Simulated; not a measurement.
C7H14 (SMILES C=C(C)CC(C)C)

Input file:

```
crystal:
  periodic: [false, false, false]
  atoms:
    - {symbol: C, position_ang: [0.526766, -2.087198, -1.129215]}
    - {symbol: C, position_ang: [0.571543, -0.758580, -1.134605]}
    - {symbol: C, position_ang: [1.774250, -0.009644, -1.613134]}
    - {symbol: C, position_ang: [-0.595046, 0.065469, -0.654141]}
    - {symbol: C, position_ang: [-0.740548, 0.124977, 0.871281]}
    - {symbol: C, position_ang: [-1.973602, 0.931147, 1.248756]}
    - {symbol: C, position_ang: [0.501199, 0.680712, 1.550533]}
    - {symbol: H, position_ang: [1.371034, -2.685584, -1.453620]}
    - {symbol: H, position_ang: [-0.358322, -2.622822, -0.801165]}
    - {symbol: H, position_ang: [2.139725, 0.682012, -0.847777]}
    - {symbol: H, position_ang: [2.587544, -0.681681, -1.890872]}
    - {symbol: H, position_ang: [1.519546, 0.601849, -2.485559]}
    - {symbol: H, position_ang: [-1.522429, -0.341147, -1.069769]}
    - {symbol: H, position_ang: [-0.505587, 1.089583, -1.036201]}
    - {symbol: H, position_ang: [-0.880743, -0.905752, 1.219995]}
    - {symbol: H, position_ang: [-2.876353, 0.520662, 0.788704]}
    - {symbol: H, position_ang: [-2.122447, 0.942596, 2.331490]}
    - {symbol: H, position_ang: [-1.874047, 1.969811, 0.917193]}
    - {symbol: H, position_ang: [0.367765, 0.716936, 2.634694]}
    - {symbol: H, position_ang: [1.380315, 0.066425, 1.344623]}
    - {symbol: H, position_ang: [0.709455, 1.700209, 1.208810]}
basis:
  gaussian: {orbitals: def2-TZVPP}
hamiltonian: {xc: pbe0, dispersion: d4}
output: {orbitals: {seedname: orbitals}}
```

Command:

```sh
dft run in.yaml --threads 2 --pin off --events-out ev --progress --plain --max-ram 32768MiB --backend cuda --devices 0, --max-vram 18GiB
```

Geometry: PBE0-D4/def2-TZVP.

These are results of RKS PBE0-D4/def2-TZVPP, not measurements.

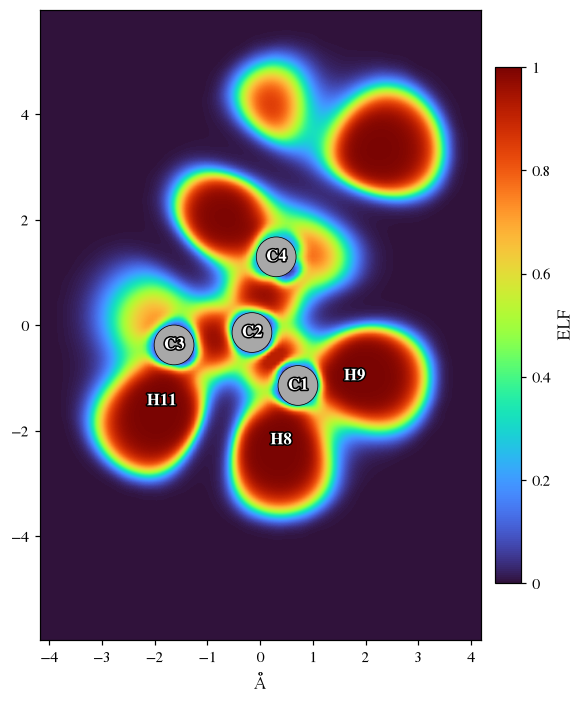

Figure 1. ELF on the plane of atoms C1, C2 and C4. Grey discs cover the atomic cores.

### What does the map show?

The section cuts through C and H sites. C–C (1.33 Å): the ELF peaks at about 0.90 between the atoms (a multiple bond). C–H (1.08 Å): the ELF climbs to about 1 towards the hydrogen, as it does in any bond to H; an ordinary covalent bond to hydrogen. C–C (1.50 Å): the ELF peaks at about 0.95 between the atoms; localised, covalent bonding.

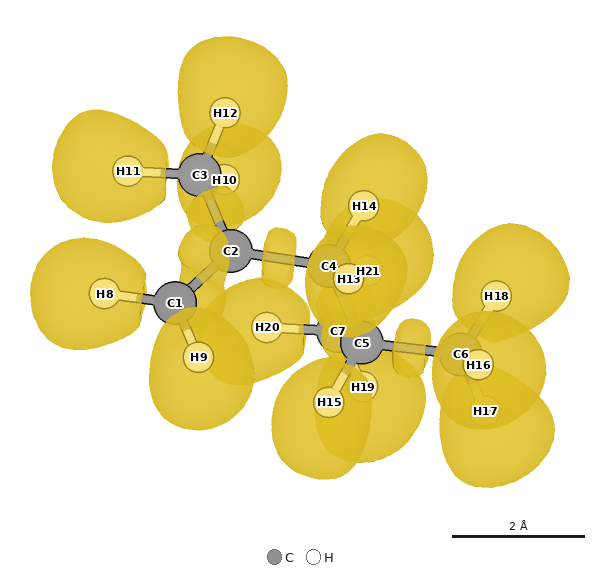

Figure 2. Isosurface of the ELF at 0.8 (yellow), seen at an oblique angle. Core shells and regions of very low density are left out.

### Describe the localisation domains.

The ELF exceeds this value in six regions between bonded C–C atoms (shared pairs) and 14 regions around hydrogen nuclei.

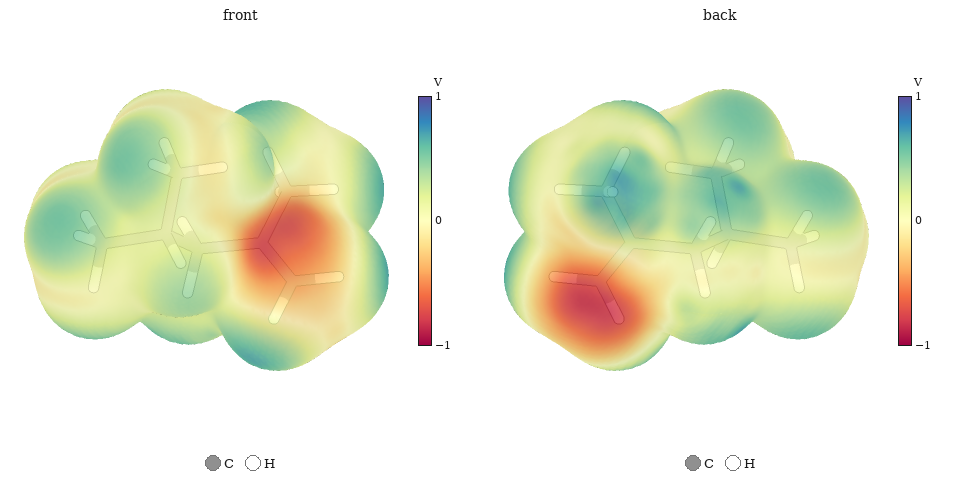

Figure 3. The molecular electrostatic potential painted on the density surface at 0.002 e/bohr³, seen from the front and from behind; red is negative and blue positive.

### Describe the electrostatic potential map.

The most negative region (about −0.8 V) lies over the π face of C1 and C2, the most positive (about +0.7 V) over the H atoms.

The PBE0-D4/def2-TZVPP single point behind this (21 atoms in its input) took 6 s on one NVIDIA H100 GPU, with 2 threads of AMD EPYC 7R13. The host and GPU were shared, so the time is rough. The program was a development build.
